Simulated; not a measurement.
**CH₇GaO: molecular dynamics (part 1 of 4)**

- system: CH₇GaO
- method: RKS PBE0/def2-SVP

It belongs to a series of runs on one base structure; here: dynamics from the highest image of the converged band.

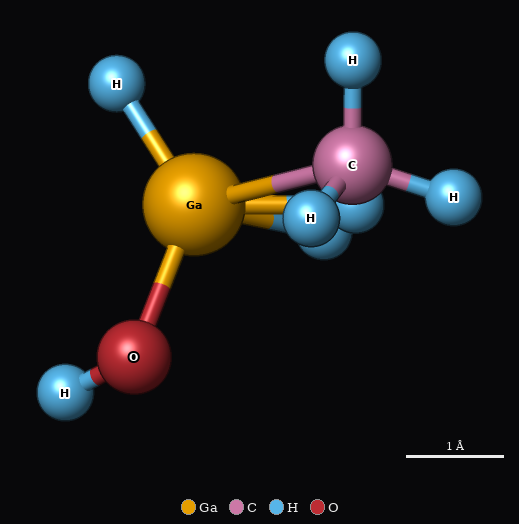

*The input geometry (ball-and-stick view, seen at a tilt). Sticks mark near contacts.*

Bond lengths as drawn: C–Ga 2.16 Å, C–H 1.10 Å, Ga–H 1.55 to 1.77 Å, Ga–O 1.80 Å and H–O 0.96 Å.

## Summary

| quantity | value |
| --- | --- |
| outcome | finished |
| mean temperature over the second half | 1631 K |
| trajectory | 200 steps, 100 fs |
| ensemble | nve |
| temperature in the input | 300.0 K |
| time step | 0.5 fs |
| potential energy (last step) | −55556.3806 eV |
| mean-field energy (last step) | −55556.3806 eV |
| largest force (length of the vector) (last step) | 3.723 eV/Å |
| hardware | 2 threads of Arm Neoverse V1, 24 GiB of memory available, shared host |
| wall time | 6.9 min (CPU time 13 min) |
| peak memory | 0.2 GiB |

So short a trajectory is not equilibrated.

## The input
```yaml
crystal:
  periodic: [false, false, false]
  atoms:
    - { symbol: Ga, position_ang: [-0.02931, -0.524729, 0.144745] }
    - { symbol: C, position_ang: [-0.018032, -0.061265, 2.249729] }
    - { symbol: H, position_ang: [-0.469157, -0.635988, 3.076905] }
    - { symbol: H, position_ang: [1.012766, 0.19187, 2.533386] }
    - { symbol: H, position_ang: [-0.633428, 0.847956, 2.151056] }
    - { symbol: H, position_ang: [1.361392, -0.458303, -0.532334] }
    - { symbol: O, position_ang: [-1.588133, 0.167246, -0.416915] }
    - { symbol: H, position_ang: [-1.783737, -0.004236, -1.342831] }
    - { symbol: H, position_ang: [-0.308827, -2.14597, 0.791116] }
    - { symbol: H, position_ang: [-0.224132, -1.382383, 1.573147] }
basis:
  gaussian: { orbitals: def2-SVP }
hamiltonian:
  xc: pbe0
md:
  timestep: 0.5
  n_steps: 200
  ensemble: nve
  temperature: 300.0
  initial_velocities: maxwell_boltzmann
  seed: 10638
```

Launched with:
```bash
dft run input.yaml --threads 2 --pin off --max-ram 3072MiB --backend cpu --events-out ev --progress --plain --runs-dir out
```

## Log
```
Engine: dft, aarch64-unknown-linux-gnu
Functional definition: PBE0
  parameter a = 0.25
  parameter kappa = 0.804
  parameter beta = 0.06672455060314922
  exchange = (1 - a)*pbe_x(kappa = kappa, mu = beta*pi^2/3) + a*exact_x
  correlation = pbe_c(beta = beta)
1031 factors; integrals over basis functions are off by at most 3.1e-4 eV
mean field evaluation 1: about -55546.3501 eV, gradient 6.6e1 eV
mean field evaluation 2: about -55527.0628 eV, gradient 1.2e2 eV
mean field evaluation 4: about -55554.7564 eV, gradient 6.5e0 eV
mean field evaluation 8: about -55554.8642 eV, gradient 3.9e-2 eV
mean field -55554.86417075 eV, -2041.6036018355 hartree, gradient 1.3e-5 eV, S^2 0.000000; 0 other end points of the search recorded, 0 dependent functions left out
the calculation of the forces begins
reference -55554.86420072 eV, -2041.6036029371 hartree; 26, 26 occupied and 69, 69 virtual orbitals, 1031 factors
md step     0: t =     0.00 fs  T =   300.0 K  F+E_penalty+E_count = -55554.86417075 eV  E_kin = 0.310224 eV  conserved = -55554.55394675 eV  (26 SCF iters)
these checks for a lower state are left out or cut short: starts, cluster_reference, orbital_swaps, neighbouring_geometries, increment
1031 factors; integrals over basis functions are off by at most 3.3e-4 eV
mean field evaluation 16: about -55554.8431 eV, gradient 1.0e0 eV
mean field -55554.85542860 eV, -2041.6032805675 hartree, gradient 6.8e-5 eV, S^2 0.000000; 0 other end points of the search recorded, 0 dependent functions left out
the calculation of the forces begins
reference -55554.85545856 eV, -2041.6032816686 hartree; 26, 26 occupied and 69, 69 virtual orbitals, 1031 factors
md step     1: t =     0.50 fs  T =   291.8 K  F+E_penalty+E_count = -55554.85542860 eV  E_kin = 0.301717 eV  conserved = -55554.55371126 eV  (26 SCF iters)
[... from here on the SCF iterations and repeated set-up lines of each step are left out, up to the last step ...]
md step     2: t =     1.00 fs  T =   269.9 K  F+E_penalty+E_count = -55554.83233382 eV  E_kin = 0.279114 eV  conserved = -55554.55322029 eV  (27 SCF iters)
md step     3: t =     1.50 fs  T =   241.5 K  F+E_penalty+E_count = -55554.80238085 eV  E_kin = 0.249715 eV  conserved = -55554.55266619 eV  (26 SCF iters)
md step     4: t =     2.00 fs  T =   214.6 K  F+E_penalty+E_count = -55554.77415599 eV  E_kin = 0.221919 eV  conserved = -55554.55223744 eV  (27 SCF iters)
md step     5: t =     2.50 fs  T =   195.7 K  F+E_penalty+E_count = -55554.75438691 eV  E_kin = 0.202340 eV  conserved = -55554.55204723 eV  (26 SCF iters)
md step     6: t =     3.00 fs  T =   187.6 K  F+E_penalty+E_count = -55554.74613253 eV  E_kin = 0.194030 eV  conserved = -55554.55210296 eV  (25 SCF iters)
md step     7: t =     3.50 fs  T =   189.8 K  F+E_penalty+E_count = -55554.74859642 eV  E_kin = 0.196263 eV  conserved = -55554.55233391 eV  (26 SCF iters)
md step     8: t =     4.00 fs  T =   198.8 K  F+E_penalty+E_count = -55554.75817277 eV  E_kin = 0.205524 eV  conserved = -55554.55264896 eV  (27 SCF iters)
md step     9: t =     4.50 fs  T =   209.8 K  F+E_penalty+E_count = -55554.76988245 eV  E_kin = 0.216909 eV  conserved = -55554.55297328 eV  (26 SCF iters)
md step    10: t =     5.00 fs  T =   217.9 K  F+E_penalty+E_count = -55554.77862257 eV  E_kin = 0.225376 eV  conserved = -55554.55324633 eV  (26 SCF iters)
md step    11: t =     5.50 fs  T =   219.3 K  F+E_penalty+E_count = -55554.78020213 eV  E_kin = 0.226799 eV  conserved = -55554.55340334 eV  (27 SCF iters)
md step    12: t =     6.00 fs  T =   211.8 K  F+E_penalty+E_count = -55554.77238448 eV  E_kin = 0.219009 eV  conserved = -55554.55337528 eV  (25 SCF iters)
md step    13: t =     6.50 fs  T =   196.1 K  F+E_penalty+E_count = -55554.75590056 eV  E_kin = 0.202775 eV  conserved = -55554.55312557 eV  (27 SCF iters)
md step    14: t =     7.00 fs  T =   176.2 K  F+E_penalty+E_count = -55554.73488918 eV  E_kin = 0.182184 eV  conserved = -55554.55270568 eV  (27 SCF iters)
md step    15: t =     7.50 fs  T =   158.3 K  F+E_penalty+E_count = -55554.71598660 eV  E_kin = 0.163710 eV  conserved = -55554.55227666 eV  (27 SCF iters)
md step    16: t =     8.00 fs  T =   148.7 K  F+E_penalty+E_count = -55554.70582187 eV  E_kin = 0.153774 eV  conserved = -55554.55204818 eV  (26 SCF iters)
md step    17: t =     8.50 fs  T =   150.6 K  F+E_penalty+E_count = -55554.70788773 eV  E_kin = 0.155741 eV  conserved = -55554.55214714 eV  (26 SCF iters)
md step    18: t =     9.00 fs  T =   162.6 K  F+E_penalty+E_count = -55554.72068296 eV  E_kin = 0.168159 eV  conserved = -55554.55252359 eV  (26 SCF iters)
md step    19: t =     9.50 fs  T =   179.4 K  F+E_penalty+E_count = -55554.73845850 eV  E_kin = 0.185472 eV  conserved = -55554.55298610 eV  (26 SCF iters)
md step    20: t =    10.00 fs  T =   194.1 K  F+E_penalty+E_count = -55554.75404718 eV  E_kin = 0.200710 eV  conserved = -55554.55333742 eV  (27 SCF iters)
md step    21: t =    10.50 fs  T =   201.5 K  F+E_penalty+E_count = -55554.76183928 eV  E_kin = 0.208358 eV  conserved = -55554.55348172 eV  (26 SCF iters)
md step    22: t =    11.00 fs  T =   199.1 K  F+E_penalty+E_count = -55554.75932544 eV  E_kin = 0.205897 eV  conserved = -55554.55342865 eV  (27 SCF iters)
md step    23: t =    11.50 fs  T =   187.5 K  F+E_penalty+E_count = -55554.74708141 eV  E_kin = 0.193849 eV  conserved = -55554.55323285 eV  (27 SCF iters)
md step    24: t =    12.00 fs  T =   169.3 K  F+E_penalty+E_count = -55554.72800746 eV  E_kin = 0.175057 eV  conserved = -55554.55295058 eV  (27 SCF iters)
md step    25: t =    12.50 fs  T =   148.8 K  F+E_penalty+E_count = -55554.70646105 eV  E_kin = 0.153826 eV  conserved = -55554.55263533 eV  (27 SCF iters)
md step    26: t =    13.00 fs  T =   130.6 K  F+E_penalty+E_count = -55554.68738048 eV  E_kin = 0.135033 eV  conserved = -55554.55234792 eV  (27 SCF iters)
md step    27: t =    13.50 fs  T =   119.1 K  F+E_penalty+E_count = -55554.67529737 eV  E_kin = 0.123146 eV  conserved = -55554.55215172 eV  (26 SCF iters)
md step    28: t =    14.00 fs  T =   117.2 K  F+E_penalty+E_count = -55554.67330449 eV  E_kin = 0.121204 eV  conserved = -55554.55210024 eV  (23 SCF iters)
md step    29: t =    14.50 fs  T =   125.7 K  F+E_penalty+E_count = -55554.68219774 eV  E_kin = 0.129977 eV  conserved = -55554.55222114 eV  (23 SCF iters)
md step    30: t =    15.00 fs  T =   142.7 K  F+E_penalty+E_count = -55554.70004760 eV  E_kin = 0.147545 eV  conserved = -55554.55250298 eV  (27 SCF iters)
md step    31: t =    15.50 fs  T =   163.9 K  F+E_penalty+E_count = -55554.72241342 eV  E_kin = 0.169528 eV  conserved = -55554.55288568 eV  (27 SCF iters)
md step    32: t =    16.00 fs  T =   183.8 K  F+E_penalty+E_count = -55554.74334923 eV  E_kin = 0.190092 eV  conserved = -55554.55325699 eV  (26 SCF iters)
md step    33: t =    16.50 fs  T =   197.0 K  F+E_penalty+E_count = -55554.75721295 eV  E_kin = 0.203744 eV  conserved = -55554.55346941 eV  (26 SCF iters)
md step    34: t =    17.00 fs  T =   200.7 K  F+E_penalty+E_count = -55554.76096430 eV  E_kin = 0.207574 eV  conserved = -55554.55339077 eV  (26 SCF iters)
md step    35: t =    17.50 fs  T =   196.5 K  F+E_penalty+E_count = -55554.75613431 eV  E_kin = 0.203150 eV  conserved = -55554.55298401 eV  (27 SCF iters)
md step    36: t =    18.00 fs  T =   190.4 K  F+E_penalty+E_count = -55554.74925899 eV  E_kin = 0.196884 eV  conserved = -55554.55237540 eV  (26 SCF iters)
md step    37: t =    18.50 fs  T =   191.5 K  F+E_penalty+E_count = -55554.74983608 eV  E_kin = 0.197999 eV  conserved = -55554.55183679 eV  (26 SCF iters)
md step    38: t =    19.00 fs  T =   207.4 K  F+E_penalty+E_count = -55554.76616330 eV  E_kin = 0.214513 eV  conserved = -55554.55165065 eV  (25 SCF iters)
md step    39: t =    19.50 fs  T =   241.0 K  F+E_penalty+E_count = -55554.80112069 eV  E_kin = 0.249192 eV  conserved = -55554.55192888 eV  (27 SCF iters)
md step    40: t =    20.00 fs  T =   288.2 K  F+E_penalty+E_count = -55554.85054038 eV  E_kin = 0.298004 eV  conserved = -55554.55253597 eV  (25 SCF iters)
md step    41: t =    20.50 fs  T =   340.5 K  F+E_penalty+E_count = -55554.90526617 eV  E_kin = 0.352077 eV  conserved = -55554.55318897 eV  (25 SCF iters)
md step    42: t =    21.00 fs  T =   388.6 K  F+E_penalty+E_count = -55554.95545364 eV  E_kin = 0.401808 eV  conserved = -55554.55364563 eV  (25 SCF iters)
md step    43: t =    21.50 fs  T =   426.0 K  F+E_penalty+E_count = -55554.99435006 eV  E_kin = 0.440523 eV  conserved = -55554.55382727 eV  (25 SCF iters)
md step    44: t =    22.00 fs  T =   450.5 K  F+E_penalty+E_count = -55555.01967378 eV  E_kin = 0.465867 eV  conserved = -55554.55380662 eV  (25 SCF iters)
md step    45: t =    22.50 fs  T =   463.2 K  F+E_penalty+E_count = -55555.03268705 eV  E_kin = 0.478988 eV  conserved = -55554.55369906 eV  (26 SCF iters)
md step    46: t =    23.00 fs  T =   467.1 K  F+E_penalty+E_count = -55555.03651397 eV  E_kin = 0.482968 eV  conserved = -55554.55354583 eV  (27 SCF iters)
md step    47: t =    23.50 fs  T =   466.2 K  F+E_penalty+E_count = -55555.03540033 eV  E_kin = 0.482125 eV  conserved = -55554.55327553 eV  (25 SCF iters)
md step    48: t =    24.00 fs  T =   466.8 K  F+E_penalty+E_count = -55555.03547495 eV  E_kin = 0.482684 eV  conserved = -55554.55279136 eV  (25 SCF iters)
md step    49: t =    24.50 fs  T =   477.3 K  F+E_penalty+E_count = -55555.04573911 eV  E_kin = 0.493586 eV  conserved = -55554.55215341 eV  (25 SCF iters)
md step    50: t =    25.00 fs  T =   507.8 K  F+E_penalty+E_count = -55555.07676973 eV  E_kin = 0.525089 eV  conserved = -55554.55168078 eV  (25 SCF iters)
md step    51: t =    25.50 fs  T =   564.9 K  F+E_penalty+E_count = -55555.13589774 eV  E_kin = 0.584124 eV  conserved = -55554.55177349 eV  (26 SCF iters)
md step    52: t =    26.00 fs  T =   646.9 K  F+E_penalty+E_count = -55555.22153086 eV  E_kin = 0.668993 eV  conserved = -55554.55253784 eV  (26 SCF iters)
md step    53: t =    26.50 fs  T =   742.9 K  F+E_penalty+E_count = -55555.32181090 eV  E_kin = 0.768183 eV  conserved = -55554.55362779 eV  (25 SCF iters)
md step    54: t =    27.00 fs  T =   836.7 K  F+E_penalty+E_count = -55555.41971805 eV  E_kin = 0.865204 eV  conserved = -55554.55451448 eV  (25 SCF iters)
md step    55: t =    27.50 fs  T =   914.9 K  F+E_penalty+E_count = -55555.50089817 eV  E_kin = 0.946031 eV  conserved = -55554.55486714 eV  (25 SCF iters)
md step    56: t =    28.00 fs  T =   971.0 K  F+E_penalty+E_count = -55555.55881312 eV  E_kin = 1.004133 eV  conserved = -55554.55468057 eV  (25 SCF iters)
md step    57: t =    28.50 fs  T =  1006.7 K  F+E_penalty+E_count = -55555.59517081 eV  E_kin = 1.041013 eV  conserved = -55554.55415746 eV  (25 SCF iters)
md step    58: t =    29.00 fs  T =  1028.5 K  F+E_penalty+E_count = -55555.61712137 eV  E_kin = 1.063576 eV  conserved = -55554.55354518 eV  (25 SCF iters)
md step    59: t =    29.50 fs  T =  1044.9 K  F+E_penalty+E_count = -55555.63358786 eV  E_kin = 1.080554 eV  conserved = -55554.55303376 eV  (25 SCF iters)
md step    60: t =    30.00 fs  T =  1063.4 K  F+E_penalty+E_count = -55555.65232445 eV  E_kin = 1.099607 eV  conserved = -55554.55271695 eV  (25 SCF iters)
md step    61: t =    30.50 fs  T =  1088.7 K  F+E_penalty+E_count = -55555.67835522 eV  E_kin = 1.125753 eV  conserved = -55554.55260176 eV  (25 SCF iters)
md step    62: t =    31.00 fs  T =  1122.9 K  F+E_penalty+E_count = -55555.71375852 eV  E_kin = 1.161125 eV  conserved = -55554.55263401 eV  (25 SCF iters)
md step    63: t =    31.50 fs  T =  1165.9 K  F+E_penalty+E_count = -55555.75836111 eV  E_kin = 1.205610 eV  conserved = -55554.55275072 eV  (25 SCF iters)
md step    64: t =    32.00 fs  T =  1216.2 K  F+E_penalty+E_count = -55555.81061662 eV  E_kin = 1.257693 eV  conserved = -55554.55292370 eV  (25 SCF iters)
md step    65: t =    32.50 fs  T =  1271.5 K  F+E_penalty+E_count = -55555.86803152 eV  E_kin = 1.314861 eV  conserved = -55554.55317019 eV  (25 SCF iters)
md step    66: t =    33.00 fs  T =  1328.2 K  F+E_penalty+E_count = -55555.92697977 eV  E_kin = 1.373459 eV  conserved = -55554.55352056 eV  (25 SCF iters)
md step    67: t =    33.50 fs  T =  1381.3 K  F+E_penalty+E_count = -55555.98237633 eV  E_kin = 1.428414 eV  conserved = -55554.55396189 eV  (25 SCF iters)
md step    68: t =    34.00 fs  T =  1425.1 K  F+E_penalty+E_count = -55556.02801840 eV  E_kin = 1.473622 eV  conserved = -55554.55439631 eV  (26 SCF iters)
md step    69: t =    34.50 fs  T =  1454.0 K  F+E_penalty+E_count = -55556.05819700 eV  E_kin = 1.503564 eV  conserved = -55554.55463253 eV  (26 SCF iters)
md step    70: t =    35.00 fs  T =  1466.1 K  F+E_penalty+E_count = -55556.07055024 eV  E_kin = 1.516089 eV  conserved = -55554.55446136 eV  (26 SCF iters)
md step    71: t =    35.50 fs  T =  1465.3 K  F+E_penalty+E_count = -55556.06901262 eV  E_kin = 1.515208 eV  conserved = -55554.55380451 eV  (26 SCF iters)
md step    72: t =    36.00 fs  T =  1461.8 K  F+E_penalty+E_count = -55556.06456081 eV  E_kin = 1.511662 eV  conserved = -55554.55289855 eV  (26 SCF iters)
md step    73: t =    36.50 fs  T =  1468.9 K  F+E_penalty+E_count = -55556.07127401 eV  E_kin = 1.518975 eV  conserved = -55554.55229895 eV  (26 SCF iters)
md step    74: t =    37.00 fs  T =  1494.6 K  F+E_penalty+E_count = -55556.09803418 eV  E_kin = 1.545516 eV  conserved = -55554.55251795 eV  (26 SCF iters)
md step    75: t =    37.50 fs  T =  1535.4 K  F+E_penalty+E_count = -55556.14124657 eV  E_kin = 1.587717 eV  conserved = -55554.55352969 eV  (26 SCF iters)
md step    76: t =    38.00 fs  T =  1577.0 K  F+E_penalty+E_count = -55556.18541713 eV  E_kin = 1.630698 eV  conserved = -55554.55471904 eV  (26 SCF iters)
md step    77: t =    38.50 fs  T =  1602.1 K  F+E_penalty+E_count = -55556.21213505 eV  E_kin = 1.656739 eV  conserved = -55554.55539578 eV  (26 SCF iters)
md step    78: t =    39.00 fs  T =  1600.5 K  F+E_penalty+E_count = -55556.21032844 eV  E_kin = 1.655045 eV  conserved = -55554.55528307 eV  (26 SCF iters)
md step    79: t =    39.50 fs  T =  1572.5 K  F+E_penalty+E_count = -55556.18067771 eV  E_kin = 1.626100 eV  conserved = -55554.55457773 eV  (26 SCF iters)
md step    80: t =    40.00 fs  T =  1527.3 K  F+E_penalty+E_count = -55556.13305883 eV  E_kin = 1.579372 eV  conserved = -55554.55368713 eV  (26 SCF iters)
md step    81: t =    40.50 fs  T =  1477.3 K  F+E_penalty+E_count = -55556.08057851 eV  E_kin = 1.527612 eV  conserved = -55554.55296671 eV  (25 SCF iters)
md step    82: t =    41.00 fs  T =  1432.7 K  F+E_penalty+E_count = -55556.03413848 eV  E_kin = 1.481548 eV  conserved = -55554.55259092 eV  (26 SCF iters)
md step    83: t =    41.50 fs  T =  1399.4 K  F+E_penalty+E_count = -55555.99962360 eV  E_kin = 1.447077 eV  conserved = -55554.55254625 eV  (26 SCF iters)
md step    84: t =    42.00 fs  T =  1378.3 K  F+E_penalty+E_count = -55555.97794371 eV  E_kin = 1.425247 eV  conserved = -55554.55269701 eV  (26 SCF iters)
md step    85: t =    42.50 fs  T =  1367.5 K  F+E_penalty+E_count = -55555.96697101 eV  E_kin = 1.414086 eV  conserved = -55554.55288551 eV  (26 SCF iters)
md step    86: t =    43.00 fs  T =  1364.3 K  F+E_penalty+E_count = -55555.96386308 eV  E_kin = 1.410840 eV  conserved = -55554.55302316 eV  (26 SCF iters)
md step    87: t =    43.50 fs  T =  1366.7 K  F+E_penalty+E_count = -55555.96640768 eV  E_kin = 1.413279 eV  conserved = -55554.55312877 eV  (26 SCF iters)
md step    88: t =    44.00 fs  T =  1372.7 K  F+E_penalty+E_count = -55555.97282156 eV  E_kin = 1.419531 eV  conserved = -55554.55329100 eV  (26 SCF iters)
md step    89: t =    44.50 fs  T =  1379.9 K  F+E_penalty+E_count = -55555.98052577 eV  E_kin = 1.426942 eV  conserved = -55554.55358384 eV  (26 SCF iters)
md step    90: t =    45.00 fs  T =  1384.1 K  F+E_penalty+E_count = -55555.98520805 eV  E_kin = 1.431242 eV  conserved = -55554.55396653 eV  (26 SCF iters)
md step    91: t =    45.50 fs  T =  1380.3 K  F+E_penalty+E_count = -55555.98158045 eV  E_kin = 1.427335 eV  conserved = -55554.55424565 eV  (24 SCF iters)
md step    92: t =    46.00 fs  T =  1365.6 K  F+E_penalty+E_count = -55555.96627039 eV  E_kin = 1.412104 eV  conserved = -55554.55416595 eV  (24 SCF iters)
md step    93: t =    46.50 fs  T =  1342.1 K  F+E_penalty+E_count = -55555.94143703 eV  E_kin = 1.387818 eV  conserved = -55554.55361879 eV  (24 SCF iters)
md step    94: t =    47.00 fs  T =  1318.3 K  F+E_penalty+E_count = -55555.91602617 eV  E_kin = 1.363180 eV  conserved = -55554.55284573 eV  (24 SCF iters)
md step    95: t =    47.50 fs  T =  1305.1 K  F+E_penalty+E_count = -55555.90191533 eV  E_kin = 1.349533 eV  conserved = -55554.55238231 eV  (24 SCF iters)
md step    96: t =    48.00 fs  T =  1308.8 K  F+E_penalty+E_count = -55555.90607892 eV  E_kin = 1.353449 eV  conserved = -55554.55263024 eV  (24 SCF iters)
md step    97: t =    48.50 fs  T =  1326.2 K  F+E_penalty+E_count = -55555.92488831 eV  E_kin = 1.371442 eV  conserved = -55554.55344676 eV  (24 SCF iters)
md step    98: t =    49.00 fs  T =  1346.1 K  F+E_penalty+E_count = -55555.94621466 eV  E_kin = 1.391961 eV  conserved = -55554.55425325 eV  (24 SCF iters)
md step    99: t =    49.50 fs  T =  1356.9 K  F+E_penalty+E_count = -55555.95775224 eV  E_kin = 1.403189 eV  conserved = -55554.55456344 eV  (24 SCF iters)
md step   100: t =    50.00 fs  T =  1353.8 K  F+E_penalty+E_count = -55555.95422968 eV  E_kin = 1.399909 eV  conserved = -55554.55432109 eV  (24 SCF iters)
md step   101: t =    50.50 fs  T =  1339.1 K  F+E_penalty+E_count = -55555.93857244 eV  E_kin = 1.384779 eV  conserved = -55554.55379364 eV  (24 SCF iters)
```
